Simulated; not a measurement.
## Geometry relaxation, with input and output: CH₄AlO₂

- system: CH₄AlO₂, multiplicity 2
- method: r2SCAN/def2-SVP, UKS

Figures and captions count atoms from 1; the log counts them from 0 in places.

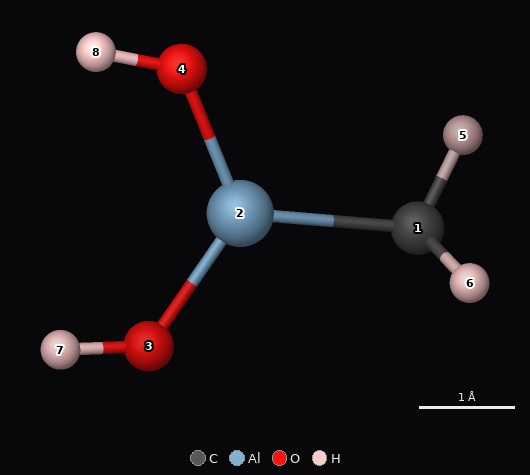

**Figure 1.** The input geometry (ball-and-stick view, seen at a tilt; atoms are numbered from 1 in the order of the input). Sticks mark near contacts. Bond lengths as drawn: Al–C 1.93 Å, Al–O 1.70 Å, C–H 1.09 Å and H–O 0.95 Å.

**Input**
```yaml
crystal:
  periodic: [false, false, false]
  atoms:
    - symbol: C
      position_ang: [-0.025110, 1.109820, -1.034090]
    - symbol: Al
      position_ang: [-0.001290, -0.302910, 0.285630]
    - symbol: O
      position_ang: [0.957740, -1.672870, -0.006720]
    - symbol: O
      position_ang: [-0.933740, -0.131550, 1.694140]
    - symbol: H
      position_ang: [-0.780650, 1.863510, -0.803740]
    - symbol: H
      position_ang: [0.945840, 1.611200, -1.084700]
    - symbol: H
      position_ang: [1.048330, -2.422320, 0.577320]
    - symbol: H
      position_ang: [-0.984140, -0.767250, 2.404460]
basis:
  gaussian:
    orbitals: def2-SVP
magnetization:
  spin_polarized: true
  initial_magnetization: 1
hamiltonian:
  xc: r2scan
relax: {}
```

Hardware: 1 thread of Arm Neoverse V1, 24 GiB of memory available, shared host.

Run as:
```bash
dft run run.yaml --threads 1 --pin off --max-ram 3480MiB --events-out events.jsonl --progress --plain --runs-dir runs
```

**The program's output**
```
The last accepted step is kept in runs//last_step.txt (removed where the run ends without a failure and the disk answers)
Functional definition: r2SCAN
  name "r2SCAN"
  parameter k0 = 0.174
  parameter k1 = 0.065
  parameter a1 = 4.9479
  exchange = r2scan_x(k0 = k0, k1 = k1, a1 = a1)
  correlation = r2scan_c
869 factors; their error is unknown
mean field evaluation 1: about -11771.9007 eV, gradient 5.8e1 eV
mean field evaluation 2: about -11745.3814 eV, gradient 9.9e1 eV
mean field evaluation 4: about -11784.6981 eV, gradient 4.8e0 eV
mean field evaluation 8: about -11784.8265 eV, gradient 1.5e-1 eV
mean field evaluation 16: about -11784.7906 eV, gradient 4.5e-5 eV
mean field -11784.79060470 eV, -433.0830667049 hartree, gradient 4.5e-5 eV, S^2 0.755012; 0 other end points of the search recorded, 0 dependent functions left out
the calculation of the forces begins
reference -11784.79061767 eV, -433.0830671813 hartree; 20, 19 occupied and 60, 61 virtual orbitals, 869 factors
relax step   1: F+E_penalty+E_count = -11784.79060470 eV  Δ(F+E_penalty+E_count) = +0.000e0 eV  max|allowed force component| = 1.636e0 eV/Å  Δτ_max = 0.0000 Å  (30 SCF iters, accepted)
these checks for a lower state are left out or cut short: starts, cluster_reference, orbital_swaps, neighbouring_geometries, increment
869 factors; their error is unknown
mean field -11785.01473979 eV, -433.0913035172 hartree, gradient 1.4e-5 eV, S^2 0.755506; 0 other end points of the search recorded, 0 dependent functions left out
the calculation of the forces begins
reference -11785.01475290 eV, -433.0913039990 hartree; 20, 19 occupied and 60, 61 virtual orbitals, 869 factors
relax step   2: F+E_penalty+E_count = -11785.01473979 eV  Δ(F+E_penalty+E_count) = -2.241e-1 eV  max|allowed force component| = 1.625e0 eV/Å  Δτ_max = 0.1928 Å  (40 SCF iters, accepted)
these checks for a lower state are left out or cut short: starts, cluster_reference, orbital_swaps, neighbouring_geometries, increment
869 factors; their error is unknown
mean field evaluation 32: about -11785.0839 eV, gradient 2.5e-5 eV
mean field -11785.08388885 eV, -433.0938446985 hartree, gradient 2.5e-5 eV, S^2 0.755346; 0 other end points of the search recorded, 0 dependent functions left out
the calculation of the forces begins
reference -11785.08390193 eV, -433.0938451791 hartree; 20, 19 occupied and 60, 61 virtual orbitals, 869 factors
relax step   3: F+E_penalty+E_count = -11785.08388885 eV  Δ(F+E_penalty+E_count) = -6.915e-2 eV  max|allowed force component| = 1.118e0 eV/Å  Δτ_max = 0.1523 Å  (38 SCF iters, accepted)
these checks for a lower state are left out or cut short: starts, cluster_reference, orbital_swaps, neighbouring_geometries, increment
869 factors; their error is unknown
mean field -11785.16888003 eV, -433.0969680666 hartree, gradient 3.4e-5 eV, S^2 0.754908; 0 other end points of the search recorded, 0 dependent functions left out
the calculation of the forces begins
reference -11785.16889303 eV, -433.0969685444 hartree; 20, 19 occupied and 60, 61 virtual orbitals, 869 factors
relax step   4: F+E_penalty+E_count = -11785.16888003 eV  Δ(F+E_penalty+E_count) = -8.499e-2 eV  max|allowed force component| = 1.303e-1 eV/Å  Δτ_max = 0.1997 Å  (34 SCF iters, accepted)
these checks for a lower state are left out or cut short: starts, cluster_reference, orbital_swaps, neighbouring_geometries, increment
869 factors; their error is unknown
mean field -11785.17725341 eV, -433.0972757829 hartree, gradient 2.3e-5 eV, S^2 0.754807; 0 other end points of the search recorded, 0 dependent functions left out
the calculation of the forces begins
reference -11785.17726644 eV, -433.0972762615 hartree; 20, 19 occupied and 60, 61 virtual orbitals, 869 factors
relax step   5: F+E_penalty+E_count = -11785.17725341 eV  Δ(F+E_penalty+E_count) = -8.373e-3 eV  max|allowed force component| = 9.906e-2 eV/Å  Δτ_max = 0.1623 Å  (34 SCF iters, accepted)
these checks for a lower state are left out or cut short: starts, cluster_reference, orbital_swaps, neighbouring_geometries, increment
869 factors; their error is unknown
mean field -11785.17480653 eV, -433.0971858616 hartree, gradient 1.2e-5 eV, S^2 0.754780; 0 other end points of the search recorded, 0 dependent functions left out
the calculation of the forces begins
reference -11785.17481957 eV, -433.0971863409 hartree; 20, 19 occupied and 60, 61 virtual orbitals, 869 factors
relax step   6: F+E_penalty+E_count = -11785.17480653 eV  Δ(F+E_penalty+E_count) = +2.447e-3 eV  max|allowed force component| = 2.600e-1 eV/Å  Δτ_max = 0.0901 Å  (34 SCF iters, rejected (line search))
these checks for a lower state are left out or cut short: starts, cluster_reference, orbital_swaps, neighbouring_geometries, increment
869 factors; their error is unknown
mean field -11785.18039308 eV, -433.0973911637 hartree, gradient 1.1e-5 eV, S^2 0.754819; 0 other end points of the search recorded, 0 dependent functions left out
the calculation of the forces begins
reference -11785.18040612 eV, -433.0973916425 hartree; 20, 19 occupied and 60, 61 virtual orbitals, 869 factors
relax step   7: F+E_penalty+E_count = -11785.18039308 eV  Δ(F+E_penalty+E_count) = -3.140e-3 eV  max|allowed force component| = 3.573e-2 eV/Å  Δτ_max = 0.0444 Å  (34 SCF iters, accepted)
these checks for a lower state are left out or cut short: starts, cluster_reference, orbital_swaps, neighbouring_geometries, increment
869 factors; their error is unknown
mean field evaluation 64: about -11785.1808 eV, gradient 7.5e-2 eV
mean field -11785.18077797 eV, -433.0974053081 hartree, gradient 1.2e-5 eV, S^2 0.754814; 0 other end points of the search recorded, 0 dependent functions left out
the calculation of the forces begins
reference -11785.18079100 eV, -433.0974057867 hartree; 20, 19 occupied and 60, 61 virtual orbitals, 869 factors
relax step   8: F+E_penalty+E_count = -11785.18077797 eV  Δ(F+E_penalty+E_count) = -3.849e-4 eV  max|allowed force component| = 9.868e-3 eV/Å  Δτ_max = 0.0309 Å  (35 SCF iters, accepted)
these checks for a lower state are left out or cut short: starts, cluster_reference, orbital_swaps, neighbouring_geometries, increment
869 factors; their error is unknown
mean field -11785.18084218 eV, -433.0974076676 hartree, gradient 2.7e-5 eV, S^2 0.754818; 0 other end points of the search recorded, 0 dependent functions left out
the calculation of the forces begins
reference -11785.18085521 eV, -433.0974081464 hartree; 20, 19 occupied and 60, 61 virtual orbitals, 869 factors
relax step   9: F+E_penalty+E_count = -11785.18084218 eV  Δ(F+E_penalty+E_count) = -6.421e-5 eV  max|allowed force component| = 1.676e-2 eV/Å  Δτ_max = 0.0182 Å  (34 SCF iters, accepted)
these checks for a lower state are left out or cut short: starts, cluster_reference, orbital_swaps, neighbouring_geometries, increment
869 factors; their error is unknown
mean field -11785.18084218 eV, -433.0974076678 hartree, gradient 1.1e-5 eV, S^2 0.754818; 0 other end points of the search recorded, 0 dependent functions left out
the calculation of the forces begins
reference -11785.18085521 eV, -433.0974081465 hartree; 20, 19 occupied and 60, 61 virtual orbitals, 869 factors
relax step  10: F+E_penalty+E_count = -11785.18084218 eV  Δ(F+E_penalty+E_count) = -4.880e-9 eV  max|allowed force component| = 1.680e-2 eV/Å  Δτ_max = 0.0001 Å  (21 SCF iters, accepted)
these checks for a lower state are left out or cut short: starts, cluster_reference, orbital_swaps, neighbouring_geometries, increment
869 factors; their error is unknown
mean field -11785.18085693 eV, -433.0974082096 hartree, gradient 1.5e-5 eV, S^2 0.754816; 0 other end points of the search recorded, 0 dependent functions left out
the calculation of the forces begins
reference -11785.18086995 eV, -433.0974086883 hartree; 20, 19 occupied and 60, 61 virtual orbitals, 869 factors
relax step  11: F+E_penalty+E_count = -11785.18085693 eV  Δ(F+E_penalty+E_count) = -1.474e-5 eV  max|allowed force component| = 7.989e-4 eV/Å  Δτ_max = 0.0020 Å  (28 SCF iters, accepted)
869 factors; their error is unknown
mean field evaluation 96: about -11785.1808 eV, gradient 7.4e-2 eV
```

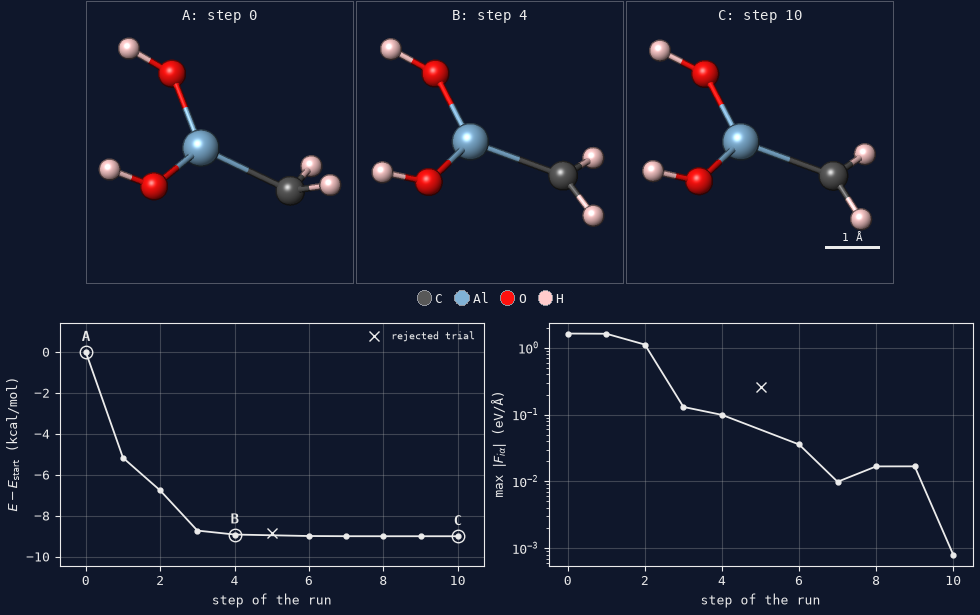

**Figure 2.** Frames of the relaxation (ball-and-stick view, seen at a tilt) above the curves, on which the letters mark them (the first geometry is step 0 here and step 1 in the log).

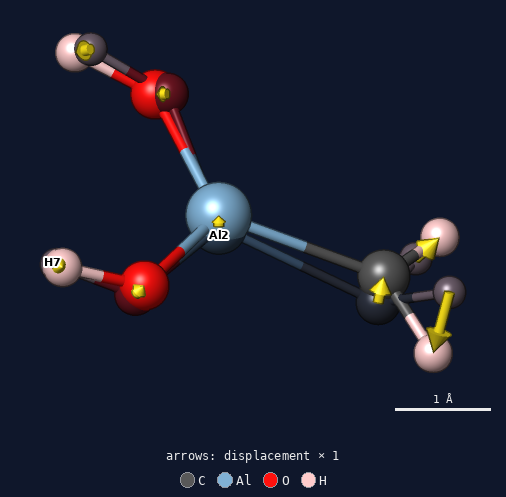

**Figure 3.** Start (faint) and end (solid) with the displacements as yellow arrows, at true length (ball-and-stick view, seen at a tilt). The two geometries are laid on each other by the best rigid fit. The largest move after the best rigid fit is that of H6, 0.69 Å. By element the largest moves are H 0.69 Å, C 0.30 Å, O 0.16 Å, Al 0.12 Å. Among the contacts that change: C1–Al2 1.933 → 1.914 Å, C1–H5 1.092 → 1.098 Å, Al2–O3 1.698 → 1.703 Å, O3–H7 0.954 → 0.959 Å. Among the angles that change: Al2–C1–H6 110.8° → 123.8°, Al2–C1–H5 111.7° → 123.8°, H5–C1–H6 107.9° → 112.4°. After 10 geometry steps the energy has fallen by 9.00 kcal/mol. Largest force component: 1.6 eV/Å at the start, 0.0008 eV/Å at the end. The line search rejected the trial step at point 5 (counted from 0) and went back. (Atoms are counted from 1 in the order of the input.)

```
mean field -11785.18085693 eV, -433.0974082096 hartree, gradient 1.5e-5 eV, S^2 0.754816; 1 other end points of the search recorded, 0 dependent functions left out
the calculation of the forces begins
reference -11785.18086995 eV, -433.0974086883 hartree; 20, 19 occupied and 60, 61 virtual orbitals, 869 factors
Total energy: -11785.18086995 eV, -433.0974086883 hartree
Atom 0 at     0.062041     1.232941    -0.778598 Å, force    -0.000227    -0.000799     0.000548 eV/Å
Atom 1 at     0.023698    -0.275309     0.399569 Å, force    -0.000154     0.000608    -0.000308 eV/Å
Atom 2 at     1.073203    -1.574834     0.066919 Å, force     0.000100    -0.000209     0.000004 eV/Å
Atom 3 at    -1.057842    -0.233451     1.714627 Å, force     0.000032    -0.000001    -0.000052 eV/Å
Atom 4 at    -0.571236     2.121521    -0.654504 Å, force    -0.000096     0.000210    -0.000106 eV/Å
Atom 5 at     0.719620     1.307258    -1.654996 Å, force     0.000277     0.000177    -0.000097 eV/Å
Atom 6 at     1.186742    -2.399175     0.543558 Å, force    -0.000182     0.000099     0.000089 eV/Å
Atom 7 at    -1.209245    -0.891322     2.395725 Å, force     0.000249    -0.000085    -0.000080 eV/Å
Dipole moment:    -0.008433    -0.329359     0.257238 e Å
```

**Trajectory as extended XYZ (Å, eV, eV/Å), 11 frames, from step=1 to step=11**
```
8
Properties=species:S:1:pos:R:3:forces:R:3 step=1 energy=-11784.79061
C    -0.0251    1.1098   -1.0341    0.2103  -0.0684   1.6361
Al   -0.0013   -0.3029    0.2856   -0.1142  -0.1643  -0.6701
O     0.9577   -1.6729   -0.0067    0.1075   0.0284  -0.1126
O    -0.9337   -0.1316    1.6941   -0.0972   0.2439  -0.0679
H    -0.7806    1.8635   -0.8037   -0.4441   0.2806  -0.5257
H     0.9458    1.6112   -1.0847    0.2936   0.1188  -0.6912
H     1.0483   -2.4223    0.5773    0.0984  -0.2838   0.1486
H    -0.9841   -0.7672    2.4045   -0.0543  -0.1551   0.2829
8
Properties=species:S:1:pos:R:3:forces:R:3 step=2 energy=-11785.01474
C     0.0044    1.1701   -0.8796    0.6195   1.6254  -0.1391
Al   -0.0162   -0.3358    0.3309    0.0942   0.3090  -0.2795
O     0.9700   -1.6876    0.0153   -0.0116  -0.0121  -0.0191
O    -0.9570   -0.1839    1.7405   -0.0827  -0.0298   0.0191
H    -0.8057    1.9657   -0.9287    0.6352  -0.9510   0.0072
H     0.9787    1.6463   -1.2714   -1.2318  -0.8669   0.3452
H     1.0659   -2.4598    0.5764    0.0359  -0.0497  -0.0177
H    -1.0131   -0.8274    2.4490   -0.0588  -0.0248   0.0840
8
Properties=species:S:1:pos:R:3:forces:R:3 step=3 energy=-11785.08389
C     0.0560    1.2460   -0.7696    0.5758   0.9781  -1.0856
Al    0.0436   -0.2744    0.4089   -0.1397   0.1223  -0.0889
O     0.9856   -1.6432    0.0216    0.0250  -0.0927   0.1337
O    -0.9702   -0.2033    1.7812    0.0435  -0.1457   0.0719
H    -0.8110    1.9349   -0.9802    0.6097  -0.5940   0.3245
H     0.9558    1.5784   -1.4058   -1.1183  -0.5545   0.8569
H     1.0409   -2.4616    0.5271    0.0184   0.1578  -0.1204
H    -1.0737   -0.8892    2.4490   -0.0144   0.1287  -0.0921
8
Properties=species:S:1:pos:R:3:forces:R:3 step=4 energy=-11785.16888
C     0.0636    1.2411   -0.7834   -0.0035   0.0688  -0.0623
Al    0.0248   -0.2684    0.3946    0.0124  -0.0606   0.0406
O     1.0357   -1.5976    0.0486   -0.0093   0.0481  -0.0177
O    -1.0175   -0.2213    1.7428   -0.0029   0.0243  -0.0312
H    -0.7261    2.0093   -0.8155    0.1303  -0.0603   0.0087
H     0.8732    1.4332   -1.5062   -0.1301  -0.0196   0.0616
H     1.0998   -2.4328    0.5159    0.0159   0.0001   0.0053
H    -1.1266   -0.8758    2.4355   -0.0126  -0.0006  -0.0049
8
Properties=species:S:1:pos:R:3:forces:R:3 step=5 energy=-11785.17725
C     0.0616    1.2287   -0.7740    0.0128   0.0164  -0.0224
Al    0.0243   -0.2819    0.4043   -0.0183   0.0991  -0.0791
O     1.0640   -1.5841    0.0536    0.0001  -0.0358   0.0446
O    -1.0540   -0.2271    1.7214    0.0177  -0.0408   0.0272
H    -0.6221    2.0838   -0.7155   -0.0887   0.0254   0.0930
H     0.7716    1.3555   -1.6001    0.0814  -0.0831  -0.0423
H     1.1657   -2.4142    0.5240    0.0077   0.0122  -0.0129
H    -1.1841   -0.8730    2.4187   -0.0128   0.0068  -0.0082
8
Properties=species:S:1:pos:R:3:forces:R:3 step=6 energy=-11785.17481 accepted=F
C     0.0631    1.2335   -0.7840   -0.0457   0.0102   0.0332
Al    0.0243   -0.2639    0.3943    0.0778  -0.2600   0.2236
O     1.0862   -1.5624    0.0923   -0.0544   0.2473  -0.1936
O    -1.0365   -0.2319    1.7265   -0.0232   0.1785  -0.1840
H    -0.5813    2.1112   -0.6534    0.0021   0.0680  -0.0503
H     0.7226    1.3045   -1.6560    0.0256   0.0503  -0.0678
H     1.1729   -2.4096    0.5232    0.0158  -0.1767   0.1314
H    -1.2245   -0.8938    2.3894    0.0019  -0.1175   0.1076
8
Properties=species:S:1:pos:R:3:forces:R:3 step=7 energy=-11785.18039
C     0.0603    1.2302   -0.7789    0.0160   0.0357  -0.0216
Al    0.0245   -0.2764    0.4009   -0.0021  -0.0015  -0.0057
O     1.0715   -1.5765    0.0645   -0.0001  -0.0084   0.0015
O    -1.0535   -0.2300    1.7182   -0.0055  -0.0106   0.0140
H    -0.6016    2.1014   -0.6803    0.0021  -0.0114   0.0097
H     0.7506    1.3283   -1.6283   -0.0151  -0.0181   0.0121
H     1.1757   -2.4097    0.5279    0.0017   0.0079   0.0033
H    -1.2004   -0.8797    2.4083    0.0030   0.0064  -0.0133
8
Properties=species:S:1:pos:R:3:forces:R:3 step=8 energy=-11785.18078
C     0.0618    1.2333   -0.7784    0.0020  -0.0077   0.0024
Al    0.0226   -0.2760    0.3982   -0.0060   0.0021  -0.0015
O     1.0670   -1.5785    0.0621    0.0077   0.0068  -0.0011
O    -1.0569   -0.2332    1.7147    0.0027   0.0098  -0.0027
H    -0.5810    2.1158   -0.6623   -0.0006   0.0051   0.0003
H     0.7309    1.3136   -1.6453    0.0001   0.0029  -0.0066
H     1.1859   -2.3988    0.5441   -0.0010  -0.0090   0.0015
H    -1.2032   -0.8885    2.3991   -0.0049  -0.0099   0.0077
8
Properties=species:S:1:pos:R:3:forces:R:3 step=9 energy=-11785.18084
C     0.0630    1.2331   -0.7777   -0.0014   0.0110  -0.0168
Al    0.0240   -0.2752    0.4000    0.0013  -0.0035   0.0035
O     1.0733   -1.5746    0.0671    0.0012   0.0023  -0.0032
O    -1.0578   -0.2335    1.7148   -0.0016   0.0009   0.0010
H    -0.5709    2.1217   -0.6540    0.0070  -0.0071  -0.0001
H     0.7185    1.3064   -1.6564   -0.0074  -0.0009   0.0144
H     1.1880   -2.3993    0.5426   -0.0007  -0.0029   0.0028
H    -1.2111   -0.8909    2.3959    0.0017   0.0002  -0.0018
8
Properties=species:S:1:pos:R:3:forces:R:3 step=10 energy=-11785.18084
C     0.0630    1.2331   -0.7777   -0.0013   0.0110  -0.0168
Al    0.0240   -0.2752    0.4000    0.0013  -0.0035   0.0035
O     1.0733   -1.5746    0.0671    0.0012   0.0024  -0.0034
O    -1.0578   -0.2334    1.7148   -0.0016   0.0009   0.0010
H    -0.5709    2.1216   -0.6539    0.0069  -0.0070   0.0000
H     0.7185    1.3064   -1.6564   -0.0073  -0.0009   0.0144
H     1.1880   -2.3994    0.5426   -0.0007  -0.0030   0.0029
H    -1.2111   -0.8909    2.3959    0.0017   0.0002  -0.0016
8
Properties=species:S:1:pos:R:3:forces:R:3 step=11 energy=-11785.18086
C     0.0620    1.2329   -0.7786   -0.0002  -0.0008   0.0005
Al    0.0237   -0.2753    0.3996   -0.0002   0.0006  -0.0003
O     1.0732   -1.5748    0.0669    0.0001  -0.0002   0.0000
O    -1.0578   -0.2335    1.7146    0.0000   0.0000  -0.0001
H    -0.5712    2.1215   -0.6545   -0.0001   0.0002  -0.0001
H     0.7196    1.3073   -1.6550    0.0003   0.0002  -0.0001
H     1.1867   -2.3992    0.5436   -0.0002   0.0001   0.0001
H    -1.2092   -0.8913    2.3957    0.0002  -0.0001  -0.0001
```

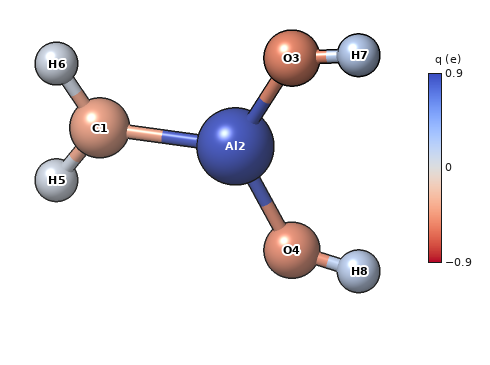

**Figure 4.** Mulliken charges, as the colour of each atom (ball-and-stick view, seen at a tilt; atoms are numbered from 1 in the order of the input). By element: C −0.41, Al +0.86, O −0.50 and H +0.08 to +0.20 e.

**Summary**

| quantity | value |
| --- | --- |
| outcome | converged |
| total energy | −433.097409 hartree |
| basis functions | 80 |
| largest force | 0.001 eV/Å |
| ⟨S²⟩ | 0.755 |
| SCF solution under orbital rotations | stable |
| dipole moment | 2.01 D |
| wall time | 83 s |
| peak memory | 0.21 GiB |
